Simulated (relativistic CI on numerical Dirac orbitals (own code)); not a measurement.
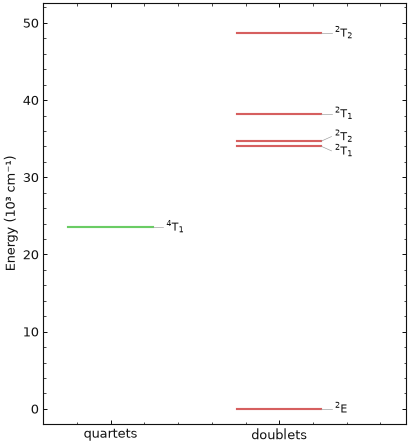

Terms of a d⁷ ion in a cubic field. Parametric ligand-field model of a d shell (Racah B and C, crystal field, no spin-orbit coupling), computed by exact diagonalisation.

Which cubic field and Racah parameters give this ladder?

Answer. Octahedral, |10Dq| = 36,150 cm⁻¹, B = 580 cm⁻¹, C = 2,630 cm⁻¹. The ground term is ²E, low spin, with 1.0 electrons in the e pair. Lowest spin-allowed bands: ²T₁ at 34,000 cm⁻¹, ²T₂ at 34,700 cm⁻¹ and ²T₁ at 38,300 cm⁻¹. Lowest spin-forbidden terms: ⁴T₁ at 23,500 cm⁻¹.
